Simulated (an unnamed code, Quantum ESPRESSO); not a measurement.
# Ballistic transmission: B chain with one atom pushed 1.0 Å aside at constant bond length, part 2 of 4

Aim: the zero-bias transmission with pwcond for this junction: B chain with one atom pushed 1.0 Å aside at constant bond length.

Quantum ESPRESSO 7.5; plane-wave DFT, PBE, GBRV ultrasoft pseudopotentials; cross-check by the unnamed code with PAW datasets.

So far. Step 2 (Ground state): The run needed 18 iterations to bring the estimated error under 1e-07 Ry; the largest force on any atom, held or free, is 1.32 eV/Å.

## Step 3: Transmission with pwcond.x

Level of this step: transmission by pwcond, lead and junction from one cell; plane-wave DFT, PBE, GBRV ultrasoft pseudopotentials (Quantum ESPRESSO).

prefixt takes both regions from one run: the lead from 0 to bdl, the scattering region from bdl to bds (units of alat). ikind = 1 puts the same lead on both sides. The program's T_tot counts both spins in a run without spin; the tables below give T per spin.

cond.in

```
&inputcond
  outdir = './out'
  prefixt = 'scf'
  tran_file = 'cond.dat'
  bdl = 0.6200000000
  bds = 2.5891391813
  ikind = 1
  ewind = 4.0
  epsproj = 1e-05
  nz1 = 7
  energy0 = 2.0
  denergy = -0.1
/
1
  0.00000000 0.00000000 1.00000000
41
```

Started as:

```sh
$ OMP_NUM_THREADS=1 mpirun -n 2 pwcond.x -in cond.in > cond.out
```

The program printed:

```text
[banner, memory and clock lines left out]
Program PWCOND v.7.5 starts

          URL

     ./out/scf.save/

     IMPORTANT: XC functional enforced from input :
     Exchange-correlation= PBE
                           (   1   4   3   4   0   0   0)
     Any further DFT definition will be discarded
     Please, verify this is what you really want

     negative rho (up, down):  1.899E-06 0.000E+00
     Reading collected, re-writing distributed wavefunctions

===== INPUT FILE containing all the regions =====

     GEOMETRY:

     lattice parameter (alat)  =      14.1729  a.u.
     the volume                =    7371.1592 (a.u.)^3
     the cross section         =     200.8724 (a.u.)^2
     l of the unit cell        =       2.5891 (alat)
     number of atoms/cell      =           13
     number of atomic types    =            1

     crystal axes: (cart. coord. in units of alat)
               a(1) = (  1.0000  0.0000  0.0000 )
               a(2) = (  0.0000  1.0000  0.0000 )
               a(3) = (  0.0000  0.0000  2.5891 )

   Cartesian axes

     site n.     atom                  positions (alat units)
          1        B      tau(  1)=(  0.5000  0.5000  2.5891  )
          2        B      tau(  2)=(  0.5000  0.5000  0.2067  )
          3        B      tau(  3)=(  0.5000  0.5000  0.4133  )
          4        B      tau(  4)=(  0.5000  0.5000  0.6200  )
          5        B      tau(  5)=(  0.5000  0.5000  0.8267  )
          6        B      tau(  6)=(  0.5000  0.5000  1.0333  )
          7        B      tau(  7)=(  0.6333  0.5000  1.1912  )
          8        B      tau(  8)=(  0.5000  0.5000  1.3491  )
          9        B      tau(  9)=(  0.5000  0.5000  1.5558  )
         10        B      tau( 10)=(  0.5000  0.5000  1.7625  )
         11        B      tau( 11)=(  0.5000  0.5000  1.9691  )
         12        B      tau( 12)=(  0.5000  0.5000  2.1758  )
         13        B      tau( 13)=(  0.5000  0.5000  2.3825  )

     nr1s                      =           54
     nr2s                      =           54
     nr3s                      =          144
     nr1sx                     =           54
     nr2sx                     =           54
     nr3sx                     =          144
     nr1                       =           60
     nr2                       =           60
     nr3                       =          160
     nr1x                      =           60
     nr2x                      =           60
     nr3x                      =          160

 _______________________________
  Radii of nonlocal spheres:

     type       ibeta     ang. mom.          radius (alat units)
       B          1         0                    0.0882
       B          2         0                    0.0882
       B          3         1                    0.0882
       B          4         1                    0.0882
----- General information -----

--- T calc. with identical leads (ikind=1) ---

     nrx                       =           54
     nry                       =           54
     nz1                       =            7

     energy0               =         2.0E+00
     denergy               =        -1.0E-01
     nenergy               =         41
     ecut2d                =         3.4E+01
     ewind                 =         4.0E+00
     epsproj               =         1.0E-05

     number of k_|| points=    1
                       cryst. coord.
        k(    1) = (   0.0000000   0.0000000), wk =   1.0000000
----- Information about left/right lead -----

     nocros                   =            8
     noins                    =           16
     norb                     =           32
     norbf                    =           88
     nrz                      =           34

      iorb      type   ibeta   ang. mom.   m       position (alat)
        1        1       1        0        1   taunew(   1)=(  0.5000  0.5000  0.0000)
        2        1       2        0        1   taunew(   2)=(  0.5000  0.5000  0.0000)
        3        1       3        1        1   taunew(   3)=(  0.5000  0.5000  0.0000)
        4        1       3        1        2   taunew(   4)=(  0.5000  0.5000  0.0000)
        5        1       3        1        3   taunew(   5)=(  0.5000  0.5000  0.0000)
        6        1       4        1        1   taunew(   6)=(  0.5000  0.5000  0.0000)
        7        1       4        1        2   taunew(   7)=(  0.5000  0.5000  0.0000)
        8        1       4        1        3   taunew(   8)=(  0.5000  0.5000  0.0000)
        9        1       1        0        1   taunew(   9)=(  0.5000  0.5000  0.2067)
       10        1       2        0        1   taunew(  10)=(  0.5000  0.5000  0.2067)
       11        1       3        1        1   taunew(  11)=(  0.5000  0.5000  0.2067)
       12        1       3        1        2   taunew(  12)=(  0.5000  0.5000  0.2067)
       13        1       3        1        3   taunew(  13)=(  0.5000  0.5000  0.2067)
       14        1       4        1        1   taunew(  14)=(  0.5000  0.5000  0.2067)
       15        1       4        1        2   taunew(  15)=(  0.5000  0.5000  0.2067)
       16        1       4        1        3   taunew(  16)=(  0.5000  0.5000  0.2067)
       17        1       1        0        1   taunew(  17)=(  0.5000  0.5000  0.4133)
       18        1       2        0        1   taunew(  18)=(  0.5000  0.5000  0.4133)
       19        1       3        1        1   taunew(  19)=(  0.5000  0.5000  0.4133)
       20        1       3        1        2   taunew(  20)=(  0.5000  0.5000  0.4133)
       21        1       3        1        3   taunew(  21)=(  0.5000  0.5000  0.4133)
       22        1       4        1        1   taunew(  22)=(  0.5000  0.5000  0.4133)
       23        1       4        1        2   taunew(  23)=(  0.5000  0.5000  0.4133)
       24        1       4        1        3   taunew(  24)=(  0.5000  0.5000  0.4133)
       25        1       1        0        1   taunew(  25)=(  0.5000  0.5000  0.6200)
       26        1       2        0        1   taunew(  26)=(  0.5000  0.5000  0.6200)
       27        1       3        1        1   taunew(  27)=(  0.5000  0.5000  0.6200)
       28        1       3        1        2   taunew(  28)=(  0.5000  0.5000  0.6200)
       29        1       3        1        3   taunew(  29)=(  0.5000  0.5000  0.6200)
       30        1       4        1        1   taunew(  30)=(  0.5000  0.5000  0.6200)
       31        1       4        1        2   taunew(  31)=(  0.5000  0.5000  0.6200)
       32        1       4        1        3   taunew(  32)=(  0.5000  0.5000  0.6200)
    k slab    z(k)  z(k+1)     crossing(iorb=1,norb)
    1   0.0000 0.0182 0.0182   11111111000000000000000000000000
[...]
54        1       4        1        1   taunew(  54)=(  0.5000  0.5000  1.1425)
       55        1       4        1        2   taunew(  55)=(  0.5000  0.5000  1.1425)
       56        1       4        1        3   taunew(  56)=(  0.5000  0.5000  1.1425)
       57        1       1        0        1   taunew(  57)=(  0.5000  0.5000  1.3491)
       58        1       2        0        1   taunew(  58)=(  0.5000  0.5000  1.3491)
       59        1       3        1        1   taunew(  59)=(  0.5000  0.5000  1.3491)
       60        1       3        1        2   taunew(  60)=(  0.5000  0.5000  1.3491)
       61        1       3        1        3   taunew(  61)=(  0.5000  0.5000  1.3491)
       62        1       4        1        1   taunew(  62)=(  0.5000  0.5000  1.3491)
       63        1       4        1        2   taunew(  63)=(  0.5000  0.5000  1.3491)
       64        1       4        1        3   taunew(  64)=(  0.5000  0.5000  1.3491)
       65        1       1        0        1   taunew(  65)=(  0.5000  0.5000  1.5558)
       66        1       2        0        1   taunew(  66)=(  0.5000  0.5000  1.5558)
       67        1       3        1        1   taunew(  67)=(  0.5000  0.5000  1.5558)
       68        1       3        1        2   taunew(  68)=(  0.5000  0.5000  1.5558)
       69        1       3        1        3   taunew(  69)=(  0.5000  0.5000  1.5558)
       70        1       4        1        1   taunew(  70)=(  0.5000  0.5000  1.5558)
       71        1       4        1        2   taunew(  71)=(  0.5000  0.5000  1.5558)
       72        1       4        1        3   taunew(  72)=(  0.5000  0.5000  1.5558)
       73        1       1        0        1   taunew(  73)=(  0.5000  0.5000  1.7625)
       74        1       2        0        1   taunew(  74)=(  0.5000  0.5000  1.7625)
       75        1       3        1        1   taunew(  75)=(  0.5000  0.5000  1.7625)
       76        1       3        1        2   taunew(  76)=(  0.5000  0.5000  1.7625)
       77        1       3        1        3   taunew(  77)=(  0.5000  0.5000  1.7625)
       78        1       4        1        1   taunew(  78)=(  0.5000  0.5000  1.7625)
       79        1       4        1        2   taunew(  79)=(  0.5000  0.5000  1.7625)
       80        1       4        1        3   taunew(  80)=(  0.5000  0.5000  1.7625)
       81        1       1        0        1   taunew(  81)=(  0.5000  0.5000  1.9691)
       82        1       2        0        1   taunew(  82)=(  0.5000  0.5000  1.9691)
       83        1       3        1        1   taunew(  83)=(  0.5000  0.5000  1.9691)
       84        1       3        1        2   taunew(  84)=(  0.5000  0.5000  1.9691)
       85        1       3        1        3   taunew(  85)=(  0.5000  0.5000  1.9691)
       86        1       4        1        1   taunew(  86)=(  0.5000  0.5000  1.9691)
       87        1       4        1        2   taunew(  87)=(  0.5000  0.5000  1.9691)
       88        1       4        1        3   taunew(  88)=(  0.5000  0.5000  1.9691)
 ngper, shell number =          545          70
 ngper, n2d =          545         147
---  E-Ef =    2.0000000  k =    0.0000000   0.0000000
---  ie =          1  ik =          1
 Nchannels of the left tip =            2
 Right moving states:
   k1(2pi/a)   k2(2pi/a)   E-Ef (eV)
  -0.3294340  -0.0000005   2.0000000
  -0.3309177  -0.0000004   2.0000000
 Left moving states:
   k1(2pi/a)   k2(2pi/a)   E-Ef (eV)
   0.3294340  -0.0000005   2.0000000
   0.3309177  -0.0000004   2.0000000

 to transmit
 Band j to band i transmissions and reflections:
    j         i     |T_ij|^2    |R_ij|^2

    1 -->     1     0.06929     0.93071
    1 -->     2     0.00000     0.00000
   Total T_j, R_j =    0.06929  0.93071

    2 -->     1     0.00000     0.00000
    2 -->     2     0.96881     0.03119
   Total T_j, R_j =    0.96881  0.03119

E-Ef(ev), T(x2 spins) =    2.0000000   2.0762038
---  E-Ef =    1.9000000  k =    0.0000000   0.0000000
---  ie =          2  ik =          1
 Nchannels of the left tip =            2
 Right moving states:
   k1(2pi/a)   k2(2pi/a)   E-Ef (eV)
  -0.3409014  -0.0000005   1.9000000
  -0.3424091  -0.0000004   1.9000000
 Left moving states:
   k1(2pi/a)   k2(2pi/a)   E-Ef (eV)
   0.3409014  -0.0000005   1.9000000
   0.3424091  -0.0000004   1.9000000

 to transmit
 Band j to band i transmissions and reflections:
    j         i     |T_ij|^2    |R_ij|^2

    1 -->     1     0.07866     0.92134
    1 -->     2     0.00000     0.00000
   Total T_j, R_j =    0.07866  0.92134

    2 -->     1     0.00000     0.00000
    2 -->     2     0.96856     0.03144
   Total T_j, R_j =    0.96856  0.03144

E-Ef(ev), T(x2 spins) =    1.9000000   2.0944302
---  E-Ef =    1.8000000  k =    0.0000000   0.0000000
---  ie =          3  ik =          1
 Nchannels of the left tip =            2
 Right moving states:
   k1(2pi/a)   k2(2pi/a)   E-Ef (eV)
  -0.3525635  -0.0000005   1.8000000
  -0.3540961  -0.0000004   1.8000000
 Left moving states:
   k1(2pi/a)   k2(2pi/a)   E-Ef (eV)
   0.3525635  -0.0000005   1.8000000
   0.3540961  -0.0000004   1.8000000

 to transmit
 Band j to band i transmissions and reflections:
    j         i     |T_ij|^2    |R_ij|^2

    1 -->     1     0.08564     0.91436
    1 -->     2     0.00000     0.00000
   Total T_j, R_j =    0.08564  0.91436

    2 -->     1     0.00000     0.00000
    2 -->     2     0.96787     0.03213
   Total T_j, R_j =    0.96787  0.03213

E-Ef(ev), T(x2 spins) =    1.8000000   2.1070142
[... further energies and points left out ...]
---  E-Ef =   -1.8000000  k =    0.0000000   0.0000000
---  ie =         39  ik =          1
 Nchannels of the left tip =            0
 Right moving states:
   k1(2pi/a)   k2(2pi/a)   E-Ef (eV)
 Left moving states:
   k1(2pi/a)   k2(2pi/a)   E-Ef (eV)

 to transmit
          E-Ef(ev), T =   -1.8000000   0.0000000
---  E-Ef =   -1.9000000  k =    0.0000000   0.0000000
---  ie =         40  ik =          1
 Nchannels of the left tip =            0
 Right moving states:
   k1(2pi/a)   k2(2pi/a)   E-Ef (eV)
 Left moving states:
   k1(2pi/a)   k2(2pi/a)   E-Ef (eV)

 to transmit
          E-Ef(ev), T =   -1.9000000   0.0000000
---  E-Ef =   -2.0000000  k =    0.0000000   0.0000000
---  ie =         41  ik =          1
 Nchannels of the left tip =            0
 Right moving states:
   k1(2pi/a)   k2(2pi/a)   E-Ef (eV)
 Left moving states:
   k1(2pi/a)   k2(2pi/a)   E-Ef (eV)

 to transmit
          E-Ef(ev), T =   -2.0000000   0.0000000
   T_tot     2.00000      0.20762E+01
   T_tot     1.90000      0.20944E+01
   T_tot     1.80000      0.21070E+01
   T_tot     1.70000      0.21138E+01
   T_tot     1.60000      0.21151E+01
   T_tot     1.50000      0.21116E+01
   T_tot     1.40000      0.21042E+01
   T_tot     1.30000      0.20938E+01
   T_tot     1.20000      0.20816E+01
   T_tot     1.10000      0.20679E+01
   T_tot     1.00000      0.20512E+01
   T_tot     0.90000      0.20213E+01
   T_tot     0.80000      0.18897E+01
   T_tot     0.70000      0.00000E+00
   T_tot     0.60000      0.18655E+01
   T_tot     0.50000      0.20402E+01
   T_tot     0.40000      0.20842E+01
   T_tot     0.30000      0.21124E+01
   T_tot     0.20000      0.21360E+01
   T_tot     0.10000      0.21559E+01
   T_tot    -0.00000      0.21697E+01
   T_tot    -0.10000      0.21742E+01
   T_tot    -0.20000      0.21669E+01
   T_tot    -0.30000      0.21481E+01
   T_tot    -0.40000      0.21194E+01
   T_tot    -0.50000      0.20780E+01
   T_tot    -0.60000      0.20121E+01
   T_tot    -0.70000      0.19020E+01
   T_tot    -0.80000      0.17241E+01
   T_tot    -0.90000      0.13659E+01
   T_tot    -1.00000      0.00000E+00
   T_tot    -1.10000      0.00000E+00
   T_tot    -1.20000      0.00000E+00
   T_tot    -1.30000      0.00000E+00
   T_tot    -1.40000      0.00000E+00
   T_tot    -1.50000      0.00000E+00
   T_tot    -1.60000      0.00000E+00
   T_tot    -1.70000      0.00000E+00
   T_tot    -1.80000      0.00000E+00
   T_tot    -1.90000      0.00000E+00
   T_tot    -2.00000      0.00000E+00

Note: The following floating-point exceptions are signalling: IEEE_UNDERFLOW_FLAG
Note: The following floating-point exceptions are signalling: IEEE_UNDERFLOW_FLAG
```

This step gave:

- lead channels at the Fermi level, one spin: 2
- transmission at the Fermi level, one spin: 1.085
- conductance: 1.085 G₀

Per spin. The open channels by energy, zero at the Fermi level:

| energy (eV) | open channels |
| --- | --- |
| -1.000 | 0 |
| -0.500 | 2 |
| 0.000 | 2 |
| 0.500 | 2 |
| 1.000 | 2 |
| 1.500 | 2 |
| 2.000 | 2 |

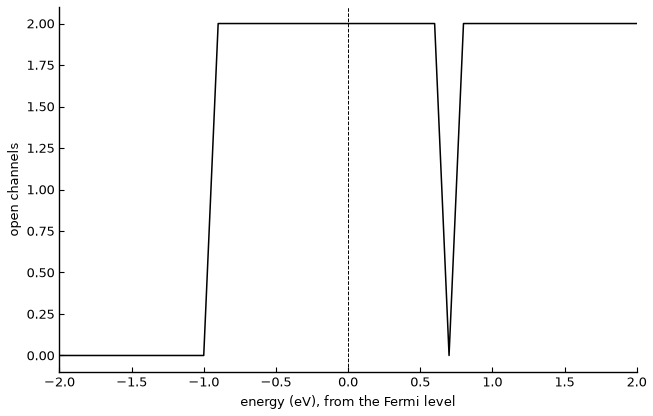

Open channels, plotted against energy.

Per spin. Transmission against energy, zero at the Fermi level:

| energy (eV) | transmission |
| --- | --- |
| -2.0000 | 0 |
| -1.8000 | 0 |
| -1.5000 | 0 |
| -1.3000 | 0 |
| -1.0000 | 0 |
| -0.8000 | 0.862 |
| -0.5000 | 1.04 |
| -0.3000 | 1.07 |
| -0.1000 | 1.09 |
| 0.0000 | 1.08 |
| 0.2000 | 1.07 |
| 0.5000 | 1.02 |
| 0.7000 | 0 |
| 1.0000 | 1.03 |
| 1.2000 | 1.04 |
| 1.5000 | 1.06 |
| 1.7000 | 1.06 |
| 2.0000 | 1.04 |

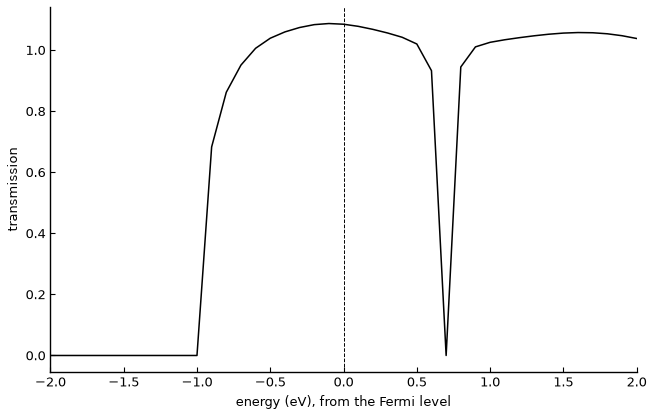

Transmission against energy.

At no point does T exceed the number of channels. That doesn't clear the run: at some energies its lead has fewer channels than the second code's.

(Continued in part 3 of 4.)

[Logs are printed without paths, hosts, clocks, repeated set-up lines and the standing remarks that a program may print on its own settings, such as how far it seeks lower states.]

[Hosts, paths, dates, database ids (printed as entryN), source tags and the programs' standing remarks are cut or masked in the printed files.]

[Maps of the electrostatic potential energy from the unnamed code leave out the sawtooth potential of an applied field or a dipole correction, so their vacuum need not be flat; planar profiles and work functions include it.]
